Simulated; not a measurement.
# A thicker film of GaN (10-10) from four thinner ones

In a field along its normal an insulating film takes a dipole p. Written as a length, p/(ε₀AE), it should grow by 1 − 1/ε for each ångström added.

How it was computed: unnamed code, plane waves with PAW datasets (the program's set soft_2), PBEsol; wurtzite films relaxed at a bulk in-plane lattice constant near the measured one, then held in weak fields of both signs with a dipole correction (A is the cell's area, E the outer field).

```tsv
run	distance between the outer atoms (Å)	p/(ε₀AE) (Å)
3 units	6.380	7.436
4 units	9.134	9.724
5 units	11.888	12.004
6 units	14.641	14.285
8 units	20.148	?
```

Q: Estimate the withheld value from the rows shown.

A least-squares line through the 4 rows shown has slope 0.8290 and intercept 2.1488; no row lies more than 0.003 Å off it. That slope means ε = 1/(1 − 0.8290) = 5.85. At 20.148 it gives 0.8290 × 20.148 + 2.1488 = 18.851 Å, beyond the rows fitted. Rounding and scatter of the rows alone allow about ±0.007 Å there.

The run itself gives 18.849 Å: a miss of −0.002 Å, or 0.0 % of the value. The length is met to within 1 %, though ε is more sensitive than the length: the two thickest films give ε = 5.84.

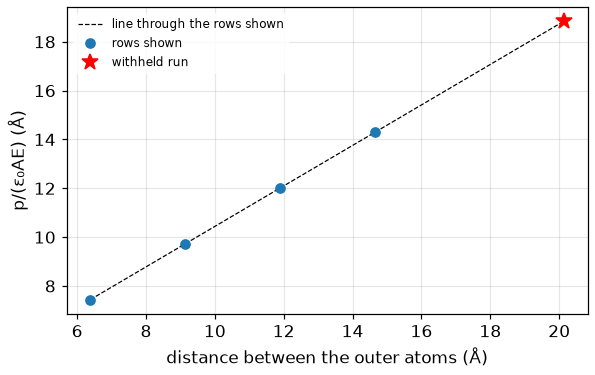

The fit and the withheld run.

**Limits.** This is the electronic response alone. A unit is one step of the cut along the normal (a plane, a pair of planes or a cell), and the layers relax along it, away from their bulk spacing where the functional's lattice constant differs from the one held.

Measured cost of this study's runs, whether or not they are used above (PBEsol, GaN, k-mesh 8×6×1, cutoff 420 eV), all on 4 threads of Arm Neoverse V1, shared host:

| run | atoms | runs | wall time |
| --- | --- | --- | --- |
| relaxation of atoms | 12 | 3 | 59 s to 1.7 min each |
| SCF | 12 | 3 | 21 to 27 s each |
| relaxation of atoms | 16 | 1 | 2.8 min |
| SCF | 16 | 3 | 38 to 46 s each |
| relaxation of atoms | 20 | 3 | 2.7 to 4.7 min each |
| SCF | 20 | 3 | 59 to 74 s each |
| relaxation of atoms | 24 | 3 | 3.7 to 6.5 min each |
| SCF | 24 | 3 | 86 s to 1.7 min each |
| relaxation of atoms | 32 | 1 | 11 min |
| SCF and DOS | 32 | 1 | 2.5 min |
| SCF | 32 | 2 | 3 min each |

[Logs are printed without paths, hosts, clocks, repeated set-up lines and the standing remarks that a program may print on its own settings, such as how far it seeks lower states.]
